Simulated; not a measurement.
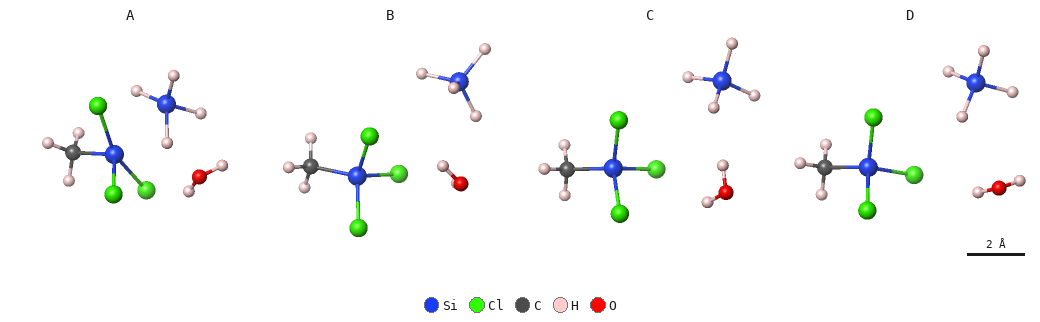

4 geometries from one relaxation of CH₉Cl₃OSi₂ (started from a transition state, displaced along its imaginary mode), in shuffled order. Style: ball-and-stick. Shown at a tilt.

Theory: RKS PBE0-D4/def2-TZVP. Settings: force threshold 0.005 eV/Å; at most 200 steps.

> Order the frames from highest to lowest energy.

A, D, C, B. They are steps 0, 10, 38, 91, at +220.2 kJ/mol, +9.10 kJ/mol, +2.14 kJ/mol relative to the last. Over 79 accepted moves (91 points after the start) the energy falls by 220.2 kJ/mol. Largest force component: 4 eV/Å at the start, 0.0032 eV/Å at the end. The line search rejected the trial steps at points 13, 15, 22, 33, 40, 43, 55, 61 and more of the run, counted from 0. The forces were under the threshold at step 65 (counted from 0), but the run went on from there. The largest move after the best rigid fit is that of an H atom, 2.46 Å. Largest moves by element: H 2.46 Å, Cl 1.60 Å, Si 1.41 Å, C 0.93 Å, O 0.52 Å. Among the contacts that change: H–Si 1.938 → 4.768 Å, Si–Si 2.597 → 4.912 Å, Cl–Si 2.944 → 4.067 Å, Cl–Si 3.291 → 4.059 Å. Bond angles that change, for instance: Cl–Si–Cl 160.1° → 107.6°, C–Si–Cl 89.7° → 110.3°, H–Si–H 127.2° → 109.4°. The run took about 150 s of wall time on a shared GPU.

Hardware used: one NVIDIA H100 GPU, with 4 threads of AMD EPYC 7R13. The host and GPU were shared, and the program was a development build.
